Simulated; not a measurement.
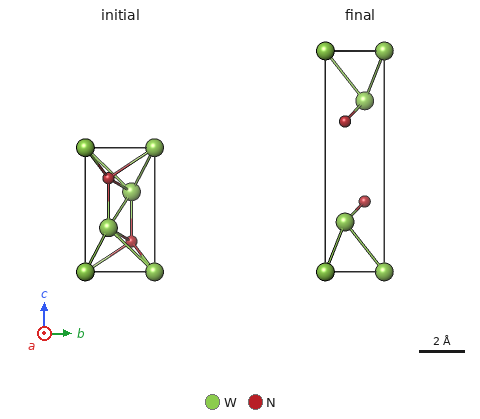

The structure of crystalline W$_{3}$N$_{2}$ (built on the A-type sesquioxide_164 type) (coarse preliminary run) before (left) and after (right) a relaxation, at one scale.

Style: ball-and-stick. Shown: the cell of the calculation, along the a axis.

Case: A-type sesquioxide type (P-3m1, No. 164).

Computed with DFT PBE, scalar-relativistic, plane waves, PAW.

The input:
```yaml
crystal:
  lattice:
    - [3.559482716, 0.0, 0.0]
    - [-1.779741358, 3.0826024564, 0.0]
    - [0.0, 0.0, 5.537976916]
  atoms:
    - { symbol: W, position: [0.0, 0.0, 0.0] }
    - { symbol: W, position: [0.3333333333, 0.6666666667, 0.645] }
    - { symbol: W, position: [0.6666666667, 0.3333333333, 0.355] }
    - { symbol: "N", position: [0.3333333333, 0.6666666667, 0.245] }
    - { symbol: "N", position: [0.6666666667, 0.3333333333, 0.755] }
basis:
  ecutwfc: 420
kpoints:
  mp_grid: { grid: [6, 6, 4] }
hamiltonian:
  xc: pbe
scf:
  occupations: { method: gaussian, width: 0.1 }
  lower_state_search: "off"
output:
  forces: true
  stress: true
  eigenvalues: true
relax:
  adjacent_minimum: "off"
  f_tol: 0.04
  max_steps: 70
  cell: { stress_tol: 0.4 }
```

Launched with:
```bash
dft run input.yaml --threads 1 --pin off --max-ram 2560MiB --backend cpu --events-out ev --progress --plain --runs-dir out
```

**Summarise the run.**

The energy falls by 821 meV per atom in 27 accepted moves (32 points after the start). The largest force component goes from 3.2 to 0.0046 eV/Å. The pressure goes from 1.62 to 0.07 GPa. The line search rejected the trial step at point 9 of the run, counted from 0. The SCF was repeated 4 times at an unchanged geometry on a basis and grid sized afresh for the cell, which shifted the energy by 64.5 meV per atom at most. The largest moves relative to the cell, 1.27 Å, are those of W2 and W3. W3 goes along −c. By element the largest moves are W 1.27 Å, N 0.73 Å. Cell: a = b 3.559 → 3.033 Å (−14.8 %), c 5.538 → 9.852 Å (+77.9 %). Volume +29.2 %. Near-neighbour distances that change, for instance: W2–W3 2.608 → 5.677 Å, W2–N4 2.215 → 4.484 Å, W1–N4 2.463 → 3.597 Å, W1–W1 3.559 → 3.033 Å. Near contacts open: W2–N4 (2.22 → 4.48 Å), W2–W3 (2.61 → 5.68 Å), W3–N5 (2.22 → 4.48 Å). Bond angles that change, for instance: W1–W3–N4 57.1° → 95.2°, W1–W3–N4 119.8° → 155.8°, W2–W1–W3 102.5° → 115.2°. The space group stays P-3m1 (No. 164).

The PBE cell relaxation behind this (5 atoms in its input) took 3.1 min of wall time on one thread of Arm Neoverse N1, with a peak memory of 0.37 GiB. The host was shared, so the time is rough. The program was a development build.
